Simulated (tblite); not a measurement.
**C5H13BSSi: frequency calculation**

- system: C5H13BSSi
- method: GFN2-xTB harmonic vibrations, gas phase (tblite 0.8.0)

It belongs to a series of runs on one base structure; here: H on C replaced by allyl.

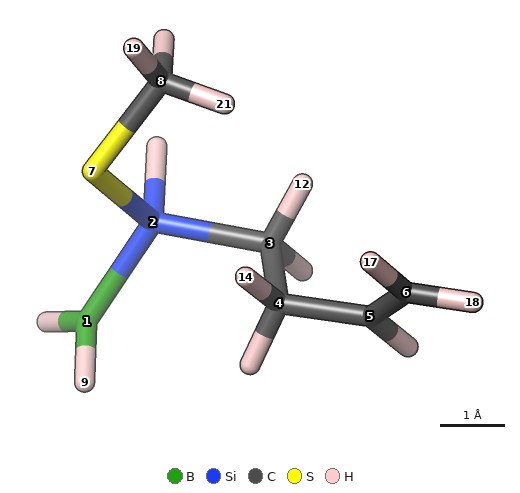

*The structure as given in the input (stick view, seen at a tilt; atoms are numbered from 1 in the order of the input).*

Input file:
```
{"job": {"kind": "ir", "xc": "GFN2-xTB", "basis": "xTB"}, "charge": 0, "multiplicity": 1}
B     -1.151851    -2.650036     1.522761
Si    -1.386871    -1.276581     0.163566
C      0.222132    -0.684736    -0.708261
C      1.232657    -0.070151     0.267451
C      2.450499     0.405084    -0.457994
C      2.829605     1.666618    -0.540141
S     -2.208027     0.457534     1.208794
C     -2.342173     1.645078    -0.163702
H     -0.372617    -2.539309     2.386542
H     -1.791114    -3.627621     1.507796
H     -2.348792    -1.470118    -0.941305
H     -0.011703     0.050216    -1.481431
H      0.687848    -1.527505    -1.222567
H      0.772425     0.764321     0.800072
H      1.523529    -0.822911     1.005482
H      3.020050    -0.369257    -0.957712
H      2.279144     2.456656    -0.054637
H      3.708659     1.966144    -1.085513
H     -2.816737     2.533195     0.239639
H     -2.953113     1.220747    -0.953982
H     -1.352470     1.889571    -0.535328
```

The first line tells a small driver script what to run in tblite; the rest is the geometry in Å.

Launched with:
```bash
OMP_NUM_THREADS=1 python <driver script> task.json out
```

Log:
```
mode    cm-1     km/mol
  1      35.2      0.57
  2      49.9      0.06
  3      56.4      4.82
  4      63.9      1.50
  5      83.0      0.51
  6     111.8      0.75
  7     121.6      1.08
  8     137.3      0.92
  9     176.8      0.81
 10     210.0      2.44
 11     239.3      6.46
 12     317.2      9.20
 13     425.9      3.09
 14     448.8     48.17
 15     604.7     18.12
 16     613.9     50.06
 17     660.4    146.38
 18     682.5      1.10
 19     695.7     55.69
 20     714.6     50.70
 21     726.8     21.36
 22     749.9     35.70
 23     772.0     66.99
 24     892.5      6.97
 25     905.8     12.97
 26     945.3      0.27
 27     951.3      4.79
 28     953.4     12.76
 29    1023.9     13.02
 30    1054.6     21.47
 31    1065.4      5.64
 32    1176.3      7.64
 33    1186.9     19.46
 34    1214.6      5.61
 35    1262.8      0.92
 36    1288.7      4.36
 37    1317.5      2.73
 38    1329.7      1.89
 39    1418.3      3.15
 40    1453.0      4.66
 41    1457.6      4.53
 42    1480.7      0.28
 43    1491.3      1.62
 44    1718.1     15.24
 45    2139.2    318.97
 46    2655.4     46.35
 47    2689.6     95.80
 48    2949.7     12.25
 49    2962.1     54.51
 50    2977.7     13.86
 51    2985.3     37.36
 52    3030.9      6.46
 53    3037.5      9.19
 54    3043.9     47.06
 55    3057.9      2.69
 56    3093.9     22.20
 57    3120.1     65.09
```

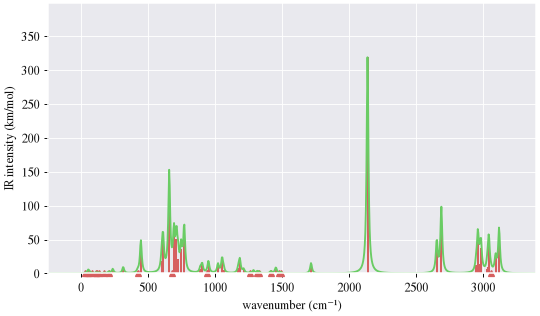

*Harmonic infrared spectrum, unscaled: sticks (degenerate modes added up, dark ones marked on the axis) with a Lorentzian envelope of 16 cm⁻¹ full width, scaled to the tallest stick.*

57 modes from 35 to 3120 cm⁻¹, none imaginary. The strongest line is at 2139 cm⁻¹ (319 km/mol).

Key numbers:

- outcome: converged
- total energy: −639.3621 eV
- zero-point energy: 102.9700 kcal/mol
- hardware: 1 CPU thread, shared host
- wall time: 1.7 s
- peak memory: 0.18 GiB

Hardware used: one thread of Arm Neoverse N1. The machine was shared with other jobs.
